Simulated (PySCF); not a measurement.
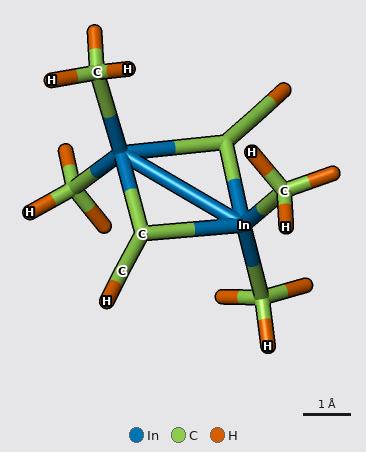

This is the input geometry for a relaxation of C₈H₁₄In₂. A stick model, seen from a free direction.

The start comes from GFN2-xTB. Its atoms were then displaced at random by about 0.03 Å.

All numbers below come from PySCF, PBE0-D3(BJ)/def2-SVP geometry optimisation, gas phase.

```xyz
24

In   -0.8698    1.2085    0.4810
C    -1.1159    1.1767    2.6740
C    -1.6437    2.4032   -1.3568
C    -1.3116   -0.8687   -0.3062
C    -2.5228   -1.3148   -0.6246
In    0.8561   -1.1846   -0.4677
C     1.5163   -2.5000    1.2217
C     1.3623   -1.2617   -2.6406
C     1.3546    0.9658    0.3298
C     2.2834    1.5984    0.7295
H    -0.6149    0.2762    3.0328
H    -0.5870    2.0605    3.1357
H    -2.2213    1.1926    2.9785
H    -1.3209    3.4603   -1.2739
H    -1.1506    1.8916   -2.1972
H    -2.6700    2.4002   -1.3855
H    -3.4641   -1.6495   -0.8455
H     1.1514   -2.0439    2.1885
H     2.5658   -2.6176    1.2154
H     0.9664   -3.4611    1.1277
H     2.3451   -1.2297   -2.8018
H     0.8677   -0.5107   -3.1790
H     0.9664   -2.1838   -3.0965
H     3.0993    2.1918    1.0208
```

Question: What does the optimiser find from here?

Answer: Over 15 geometry steps the energy falls by 1.521 eV. The largest moves after the best rigid fit, 0.49 Å, are those of H17 and H24. By element the largest moves are H 0.49 Å, C 0.33 Å, In 0.10 Å. Some distances before and after: In1–C3 2.325 → 2.152 Å, In1–In6 3.099 → 3.264 Å, C4–In6 2.197 → 2.325 Å, C8–H21 0.996 → 1.099 Å. Bond angles that change, for instance: C7–In6–C8 130.3° → 139.0°, In1–C4–C5 124.7° → 131.2°, H22–C8–H23 102.6° → 109.0°. The run took 3.6 min on 2 threads of AMD EPYC 9R45 96-Core Processor, with other jobs on the host.

Final geometry:

```xyz
24

In   -0.9313    1.2574    0.4652
C    -1.2720    1.1472    2.5879
C    -1.4594    2.4866   -1.2208
C    -1.3735   -0.9247   -0.2879
C    -2.4334   -1.5258   -0.4483
In    0.9194   -1.2625   -0.4715
C     1.4168   -2.4777    1.2350
C     1.3104   -1.1969   -2.5882
C     1.3659    0.9235    0.2463
C     2.3842    1.5906    0.4142
H    -0.8388    0.2109    2.9660
H    -0.7906    1.9953    3.0956
H    -2.3487    1.1597    2.8093
H    -1.0832    3.5106   -1.0851
H    -1.0096    2.0550   -2.1255
H    -2.5517    2.5178   -1.3424
H    -3.3626   -2.0519   -0.5916
H     1.0452   -1.9830    2.1431
H     2.5062   -2.6018    1.3157
H     0.9475   -3.4681    1.1488
H     2.3902   -1.1090   -2.7755
H     0.8005   -0.3218   -3.0147
H     0.9332   -2.1053   -3.0793
H     3.2777    2.1737    0.5637
```

After the run, drawn alike:

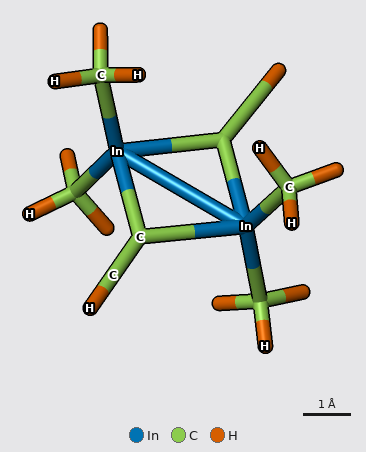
